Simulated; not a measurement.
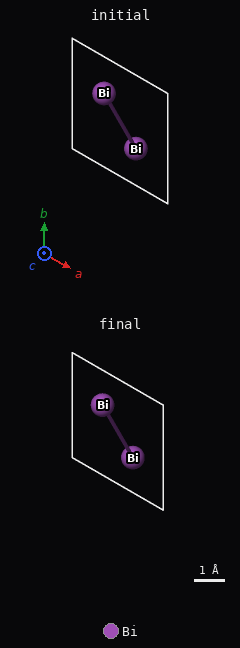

The structure of crystalline Bi (built on the hcp type) (coarse preliminary run) before (top) and after (bottom) a relaxation, at one scale.

The picture is a ball-and-stick view of the cell of the calculation, seen along the c axis.

Method: DFT PBE, scalar-relativistic, plane waves, PAW.

Input
```yaml
crystal:
  lattice:
    - [3.6848437729, 0.0, 0.0]
    - [-1.8424218865, 3.1911683163, 0.0]
    - [0.0, 0.0, 6.0185781624]
  atoms:
    - { symbol: Bi, position: [0.3333333333, 0.6666666667, 0.75] }
    - { symbol: Bi, position: [0.6666666667, 0.3333333333, 0.25] }
basis:
  ecutwfc: 600
  ecutrho_ratio: 5
kpoints:
  mp_grid: { grid: [6, 6, 4] }
hamiltonian:
  xc: pbe
scf:
  occupations: { method: gaussian, width: 0.05 }
output:
  forces: true
  stress: true
  eigenvalues: true
relax:
  f_tol: 0.03
  max_steps: 60
  cell: { stress_tol: 0.3 }
```

**What changed between the two?**

After 2 accepted moves (3 points after the start) the energy has fallen by 0.145 eV per cell of the calculation. All forces vanish by symmetry, so only the cell relaxes. The pressure goes from −4.95 to −0.10 GPa. The SCF was repeated once at an unchanged geometry on a basis and grid sized afresh for the cell, which shifted the energy by 0.1 meV per cell of the calculation at most. The atoms keep their places relative to the cell (all moves are under 0.005 Å). The volume changes by −11.3 %, with a = b 3.685 → 3.509 Å (−4.8 %), c 6.019 → 5.883 Å (−2.3 %). Among the contacts that change: Bi1–Bi1 3.685 → 3.509 Å, Bi1–Bi2 3.685 → 3.572 Å. The space group stays P6_3/mmc (No. 194). The run took roughly 5 core-seconds on a shared host.
